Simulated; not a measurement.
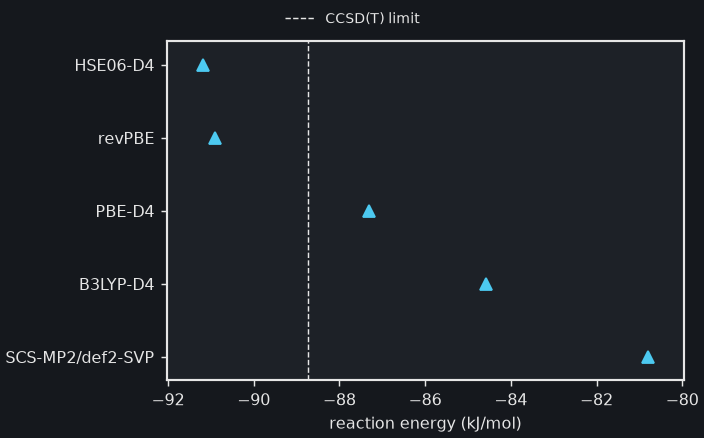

Electronic reaction energy of CH₃ClF₂Si (F[SiH2]C(F)Cl) + H₂Se ([SeH2]) → SiH₃SeF (F[SiH2][SeH]) + CH₂ClF (FCCl) (SMILES in brackets) at several levels (functionals in def2-TZVPP unless a basis is named), isolated molecules at PBE0-D4 triple-zeta geometries, minima by their frequencies, no zero-point or thermal terms. The line is frozen-core CCSD(T) at the basis limit (MP2 extrapolated from triple and quadruple zeta, plus CCSD(T) less MP2 in a smaller set). No dispersion term is added to revPBE. The distance of SCS-MP2/def2-SVP to the limit includes basis error.

**What do zero-point energy and temperature add?**

Zero-point change 13.4 kJ/mol; at 298.15 K and 1 bar the CCSD(T) limit plus thermal terms gives an enthalpy of reaction of −77.8 and a free energy of −81.1 kJ/mol (harmonic PBE0-D4 modes, ideal gas).

**Which level comes closest to the line (CCSD(T) limit), and which misses most?**

Closest PBE-D4 (−87.3 kJ/mol), against −88.7 kJ/mol; farthest SCS-MP2/def2-SVP (−80.8 kJ/mol).

Caveats: no scalar relativity up to krypton; outer-core shells are correlated without core-valence functions, which makes the correlated values less sure; one conformer of each flexible molecule.
